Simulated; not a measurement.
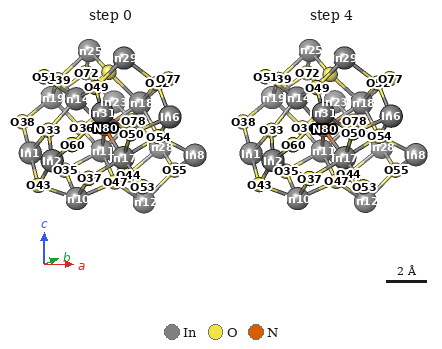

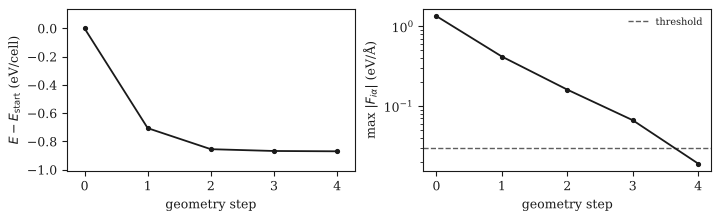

First and last geometry of a relaxation of a defect cell of composition In32O47N (cell charge +1), with the history of the run. The picture is a ball-and-stick view of the atoms within 5.0 Å of the atom that moves most (axes of the cell of the calculation), seen slightly off an axis.

Theory: DFT, PBEsol, PAW, plane waves. Set-up: plane-wave cutoff 420 eV; k-point mesh 1 × 1 × 1; mesh shifted by (0.25, 0.25, 0.25); collinear spin; atoms relaxed in a fixed cell; force threshold 0.03 eV/Å; at most 80 steps.

> Did the run converge, and what did it change?

It converged. The largest move is that of the N atom, 0.13 Å along [−2 −2 −1]. By element the largest moves are N 0.13 Å, O 0.11 Å, In 0.11 Å. The cell stays as it was. Near-neighbour distances that change, for instance: In–N 2.222 → 2.384 Å, In–N 2.122 → 2.219 Å, In–O 2.266 → 2.173 Å, In–O 2.162 → 2.240 Å. Bond angles that change, for instance: O–In–O 166.6° → 159.4°, O–In–N 89.1° → 82.0°, In–O–In 98.9° → 105.3°. After 4 geometry steps the energy has fallen by 0.869 eV per cell of the calculation. The largest force component goes from 1.3 to 0.019 eV/Å.

Limits of the set-up: the cell is charged, on a uniform background, and energies carry no finite-size correction.

The PBEsol relaxation behind this (80 atoms in its input) needed 5.8 s on one NVIDIA GB200 GPU, with 8 threads of Arm Neoverse V2. Command: `dft run in.yaml --threads 8 --pin off --max-ram 118750MiB --runs-dir r --events-out ev --progress --plain --backend cuda --devices 0, --max-vram 170GiB`. The host was shared, and the program was a development build.
